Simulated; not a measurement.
# Neighbours in In₃GaAs₄, shell by shell

In₃GaAs₄, cubic, space group P4̄3m (No. 215), a = 5.921 Å. The picture shows the structure after relaxing cell and atoms with LDA.

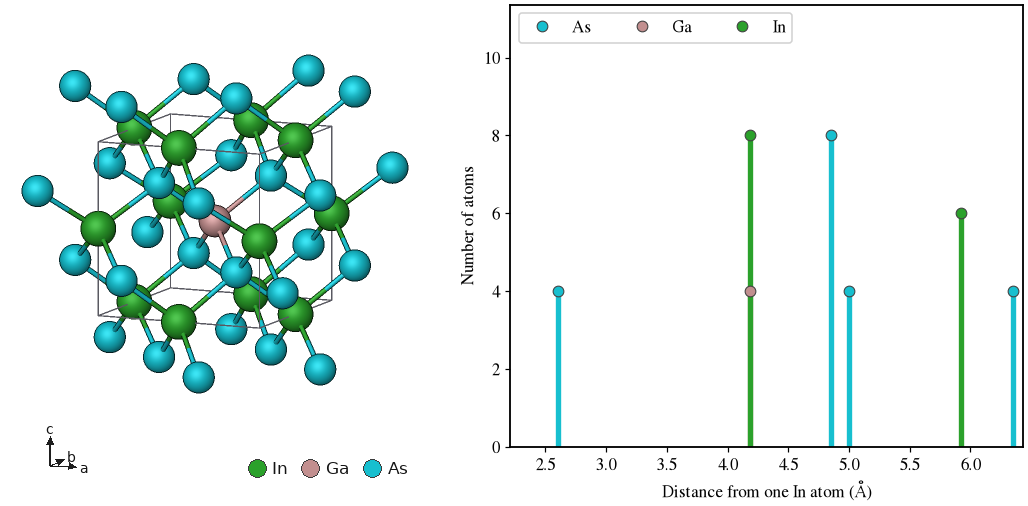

Counting outward from one In, the atoms come in shells: 4 As at 2.60 Å, 4 Ga at 4.19 Å, 8 In at 4.19 Å and 8 As at 4.85 Å. A pair distribution function has its peaks at these distances, each broadened by the atoms' motion. The nearest other In atoms lie 4.19 Å away, 1.61 times as far as the first shell.

| distance (Å) | element | atoms |
| --- | --- | --- |
| 2.601 | As | 4 |
| 4.186 | Ga | 4 |
| 4.186 | In | 8 |
| 4.855 | As | 8 |
| 5.001 | As | 4 |
| 5.921 | In | 6 |
| 6.354 | As | 4 |

The structure was constructed for the calculation and doesn't come from an experiment.

Measured cost: 20 s on 4 threads of Arm Neoverse V2, shared host (cell relaxation, LDA, In3GaAs4, 8 atoms, k-mesh 6×6×6, cutoff 420 eV).
